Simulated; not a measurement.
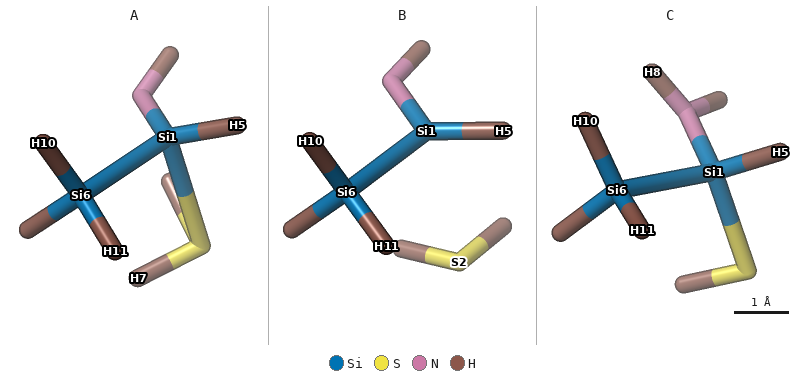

Three geometries of Si$_{2}$NH$_{7}$S: a saddle point and the two minima that it joins, in shuffled order. Style: stick. Shown from a free direction. Sticks join atoms that are closer than about 1.2 times the sum of their covalent radii (a little more with hydrogen).

Stationary points at PBE0-D4/def2-TZVP, single-point energies with CCSD(T)/CBS, r2SCAN0-D4, B3LYP-D4, RPA@PBE (def2-TZVPP where no basis is named). The energies are electronic, without zero-point or thermal terms, and both ends are the minima reached downhill from the saddle, with any fragments still in contact. CCSD(T)/CBS stands for a frozen-core estimate: MP2 correlation extrapolated from def2-TZVPP and def2-QZVPP, CCSD(T) minus MP2 from the smaller set.

> Identify the saddle point and describe the reaction.

Frame A is the saddle point. Counted by bonded pieces, C holds Si₂H₇SN and B holds H₂S + Si₂H₅N. From C over the saddle to B, a bond forms: H–S (3.40 → 1.44 → 1.34 Å). Bonds break: S–Si (2.14 → 2.55 → 2.81 Å), H–N (1.01 → 1.80 → 3.55 Å). The saddle has one imaginary mode, 552i cm⁻¹. With CCSD(T)/CBS the barrier is 286.0 kJ/mol from C and 26.5 kJ/mol from B, and B lies 259.5 kJ/mol above C. By Pauling bond orders of the changing bonds the saddle lies closer to B, the higher end, as Hammond's postulate suggests.

```tsv
level	barrier from C (kJ/mol)	barrier from B (kJ/mol)	B less C (kJ/mol)
CCSD(T)/CBS	286.0	26.5	259.5
r2SCAN0-D4	292.4	20.2	272.2
B3LYP-D4	276.6	28.8	247.8
RPA@PBE	276.6	34.2	242.4
```

Against CCSD(T)/CBS, r2SCAN0-D4 comes closest on the barrier from C (+6.4 kJ/mol) and B3LYP-D4 misses most (−9.4 kJ/mol).

Cost: 12 of the runs behind this (inputs of 11 atoms) needed 2 s to 1.7 min of wall time each (median 3.4 s), on 4 threads (processor not recorded). Of these: B3LYP-D4/def2-TZVPP (3 runs), 2 to 2.2 s each; r2SCAN0-D4/def2-TZVPP (3 runs), 3 to 3.3 s each; PBE0-D4/def2-TZVP vibrational analysis (3 runs), 94 s to 1.7 min each. The times give a sense of scale, and aren't a controlled comparison. The program was a development build.
